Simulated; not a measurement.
# CH3I + H2: molecular dynamics, part 2 of 2

The plan is to follow the two partners and see whether they stay together, part or react. The start is relaxed first. Runs: 150 steps of 0.25 fs at constant energy, with velocities drawn for 1500 K; 150 steps of 0.5 fs under a Langevin thermostat at 400 K. SMILES of the start: [H][H].CI.

UKS LDA/def2-SVP. The steps go on from the part before.

## 10. What the atoms did

The trajectory, every 6 steps (energies from step 0):

| time (fs) | T (K) | potential energy change (meV/atom) | closest contact of the partners (Å) |
| --- | --- | --- | --- |
| 0.0 | 343 | 0.0 | 2.22 |
| 3.0 | 298 | 8.0 | 2.17 |
| 6.0 | 308 | 8.6 | 2.15 |
| 9.0 | 286 | 12.6 | 2.16 |
| 12.0 | 291 | 12.3 | 2.23 |
| 15.0 | 293 | 12.8 | 2.33 |
| 18.0 | 234 | 20.8 | 2.44 |
| 21.0 | 260 | 17.0 | 2.57 |
| 24.0 | 234 | 20.4 | 2.68 |
| 27.0 | 260 | 17.8 | 2.78 |
| 30.0 | 232 | 21.8 | 2.87 |
| 33.0 | 240 | 20.4 | 2.95 |
| 36.0 | 238 | 19.7 | 3.02 |
| 39.0 | 228 | 21.6 | 3.12 |
| 42.0 | 258 | 16.7 | 3.22 |
| 45.0 | 224 | 22.3 | 3.38 |
| 48.0 | 264 | 17.1 | 3.48 |
| 51.0 | 219 | 22.9 | 3.51 |
| 54.0 | 256 | 16.9 | 3.56 |
| 57.0 | 236 | 16.5 | 3.60 |
| 60.0 | 228 | 18.5 | 3.61 |
| 63.0 | 216 | 19.6 | 3.67 |
| 66.0 | 188 | 22.7 | 3.71 |
| 69.0 | 262 | 14.5 | 3.75 |
| 72.0 | 230 | 19.0 | 3.79 |
| 75.0 | 248 | 16.5 | 3.81 |

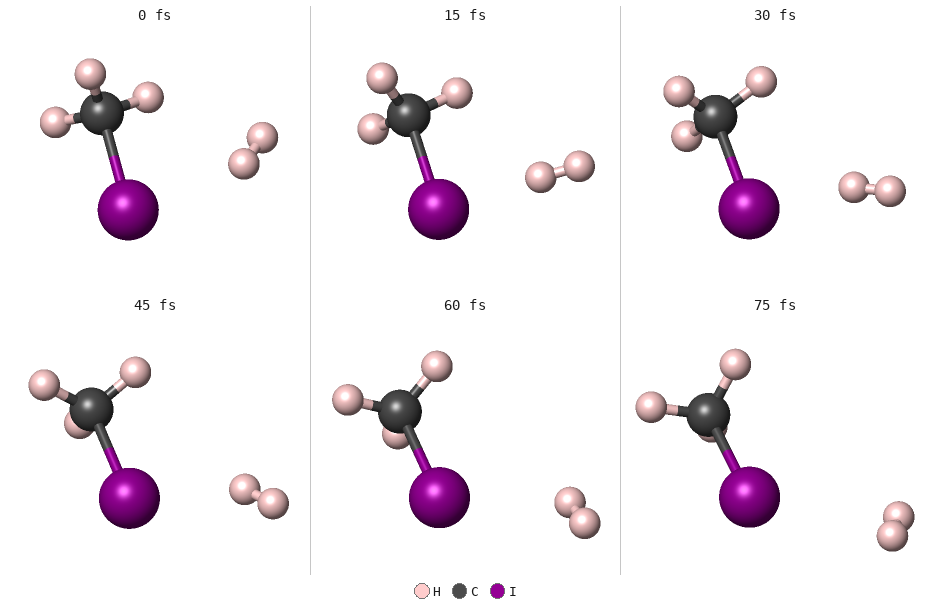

The system at six times, viewed from a chosen angle. Sticks join atoms within a bonding distance in each frame.

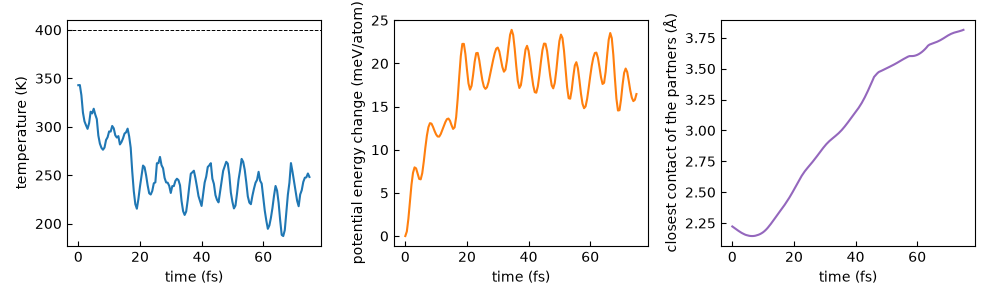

Time series of the run, each on its own scale. The dashed line is the set temperature.

## 11. Snapshots as a file

Positions (Å) and forces (eV/Å):

```xyz
7
time_fs=9.5 T=289 dE=0.0852
H     0.293   -0.221   -2.482   -0.413   -0.068    0.453
H    -0.205   -0.432   -1.881    0.443    0.094   -0.520
C    -0.091    0.281    0.933   -0.736   -0.151   -0.641
I    -0.479   -1.778    0.553   -0.052   -0.373    0.210
H    -1.084    0.721    1.207    0.540    0.067   -0.196
H     0.643    0.376    1.732    0.362    0.029    0.414
H     0.309    0.609   -0.051   -0.144    0.402    0.279
7
time_fs=19.0 T=215 dE=0.1559
H     0.124   -0.551   -2.528   -0.550    0.285    0.506
H    -0.420   -0.380   -1.950    0.586   -0.215   -0.635
C    -0.134    0.270    0.951   -1.437    1.114   -1.269
I    -0.468   -1.781    0.553   -0.004   -0.057    0.144
H    -1.128    0.815    1.039    0.624   -0.653    0.108
H     0.423    0.400    1.860    0.669   -0.013    0.952
H     0.371    0.778    0.091    0.113   -0.460    0.193
7
time_fs=28.0 T=247 dE=0.1369
H    -0.075   -0.740   -2.597   -0.330    0.341    0.268
H    -0.567   -0.357   -2.094    0.350   -0.273   -0.386
C    -0.189    0.297    0.961   -0.793    0.220   -0.305
I    -0.457   -1.787    0.556    0.043    0.035    0.063
H    -1.222    0.769    0.959    0.942   -0.243   -0.141
H     0.245    0.352    1.959    0.154    0.063    0.576
H     0.530    0.753    0.242   -0.367   -0.142   -0.075
7
time_fs=37.5 T=255 dE=0.1223
H    -0.301   -0.884   -2.693    0.116   -0.104   -0.141
H    -0.708   -0.349   -2.308   -0.112    0.152    0.069
C    -0.244    0.316    0.989   -0.429   -0.462   -0.412
I    -0.447   -1.793    0.562   -0.058    0.090    0.104
H    -1.241    0.790    0.787    0.517   -0.129    0.107
H     0.030    0.347    2.056    0.099    0.279    0.013
H     0.550    0.664    0.296   -0.133    0.173    0.260
7
time_fs=47.0 T=254 dE=0.1300
H    -0.516   -1.020   -2.813    0.275   -0.492   -0.198
H    -0.857   -0.384   -2.566   -0.278    0.518    0.168
C    -0.303    0.292    1.010    0.733    0.084    0.438
I    -0.439   -1.798    0.566   -0.079    0.253    0.211
H    -1.183    0.833    0.663   -0.681    0.035   -0.154
H    -0.137    0.490    2.104   -0.132   -0.361   -0.461
H     0.560    0.678    0.442    0.162   -0.037   -0.004
7
time_fs=56.0 T=220 dE=0.1361
H    -0.737   -1.110   -2.934    0.169   -0.445   -0.028
H    -1.000   -0.395   -2.840   -0.171    0.459    0.032
C    -0.339    0.282    1.008    0.573   -0.565    1.546
I    -0.433   -1.802    0.570    0.062   -0.030    0.103
H    -1.219    0.712    0.580   -0.984    0.689   -0.666
H    -0.349    0.459    2.123   -0.014   -0.323   -0.612
H     0.591    0.681    0.604    0.366    0.215   -0.375
7
time_fs=65.5 T=203 dE=0.1468
H    -0.957   -1.163   -3.041   -0.079    0.346    0.008
H    -1.147   -0.399   -3.140    0.080   -0.337    0.018
C    -0.379    0.277    1.015    0.386   -0.801    1.069
I    -0.428   -1.807    0.573    0.130   -0.252   -0.171
H    -1.189    0.693    0.451   -1.023    0.628   -0.446
H    -0.551    0.300    2.127    0.222    0.416   -0.674
H     0.570    0.711    0.668    0.283   -0.001    0.196
7
time_fs=75.0 T=248 dE=0.1152
H    -1.162   -1.153   -3.109   -0.108    0.696   -0.297
H    -1.283   -0.441   -3.471    0.114   -0.693    0.332
C    -0.436    0.257    1.015    0.304    0.607    1.059
I    -0.426   -1.810    0.576   -0.030   -0.090   -0.102
H    -1.186    0.799    0.417   -0.051   -0.079   -0.269
H    -0.689    0.401    2.103    0.055   -0.239   -0.536
H     0.586    0.684    0.870   -0.284   -0.203   -0.188
```

On run 2: Against a set 400 K the second half averages 235 K with a spread of 19 K; 19 meV/atom has gone into potential energy, and a thermostat that acts over some 1000 fs has not made it up in 75 fs. The bonding pattern survives the run. The partners' closest contact goes from 2.22 to 3.81 Å: they drift apart.

## 12. Outcome

What follows sums up all 2 parts.

| quantity | value |
| --- | --- |
| relaxation of the start | 18 moves, 0.097 eV lower |
| run 1: length | 150 steps of 0.25 fs |
| run 1: temperature, first and last step | 1500 and 1239 K |
| run 1: temperature, second half | mean 769 K, from 378 to 1239 K |
| run 1: potential energy, second half | +68 meV/atom from this run's first step |
| run 1: largest change of the total energy | 0.22 meV/atom |
| run 1: bonds formed or broken | 0 |
| run 2: length | 150 steps of 0.5 fs |
| run 2: temperature, first and last step | 343 and 248 K |
| run 2: temperature, second half | mean 235 K, from 187 to 267 K |
| run 2: potential energy, second half | +19 meV/atom from this run's first step |
| run 2: bonds formed or broken | 0 |

What this shows: Mean temperatures of the second halves: 769 K, 235 K. No bond formed or broke in any run. In the last run: the partners' closest contact goes from 2.22 to 3.81 Å: they drift apart. 75 fs on 7 atoms is far too short and small for converged averages. The nuclei move classically, without zero-point motion, which matters most for hydrogen.

Wall-clock times with 7 atoms in the input: LDA/def2-SVP relaxation, 29 s; LDA/def2-SVP dynamics (2 runs), 2.8 to 2.9 min each. They ran on one thread (processor not recorded). Launch command: `dft run input.yaml --threads 1 --pin off --max-ram 2048MiB --backend cpu --events-out ev --progress --plain --runs-dir out`. This isn't a like-for-like benchmark. The program was a development build.
